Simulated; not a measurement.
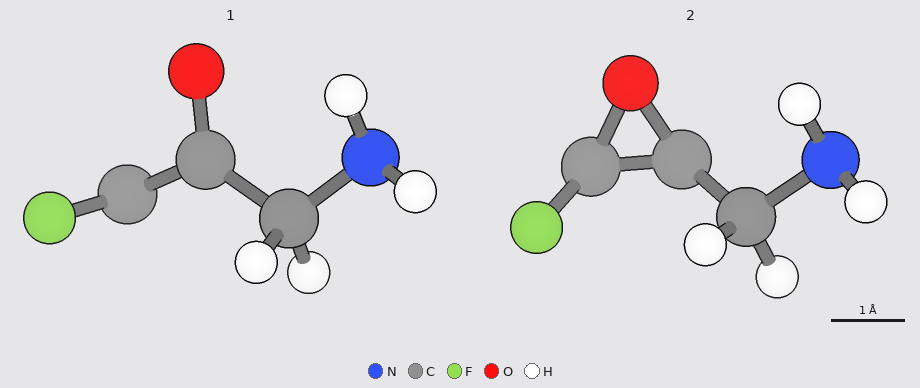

Two geometries of C3H4FNO, drawn at one scale. One is the start of a relaxation, the other its converged end. The picture is a ball-and-stick view, seen at a tilt.

Method: RKS BLYP-D4/def2-SVP. (no spin polarisation; force threshold 0.02 eV/Å; at most 50 steps)

Which geometry has the lower energy?

Structure 1 is the relaxed one. The run was meant to prepare an end point of a later path (hydrogen shift) calculation, from a guessed geometry; whether the relaxed structure still is that end point isn't judged here. The largest move after the best rigid fit is that of the F atom, 0.53 Å. By element the largest moves are F 0.53 Å, C 0.53 Å, O 0.43 Å, H 0.32 Å, N 0.07 Å. Some distances before and after: C–O 1.402 → 2.211 Å, C–C 1.272 → 1.487 Å, C–O 1.344 → 1.240 Å, C–H 1.052 → 1.128 Å. Bonds break, among them: C–O (1.40 → 2.21 Å). Among the angles between lasting bonds that change: C–C–O 64.7° → 108.0°, C–C–F 121.8° → 110.6°, N–C–H 110.4° → 116.5°. Over 17 accepted moves (18 points after the start) the energy falls by 47.1 kcal/mol. Largest force component: 5.1 eV/Å at the start, 0.0043 eV/Å at the end. The line search rejected the trial step at point 9 of the run, counted from 0. The run took 28 s on 2 threads of Intel(R) Xeon(R) Platinum 8488C (Sapphire Rapids), on a shared host, peak memory 0.22 GiB.
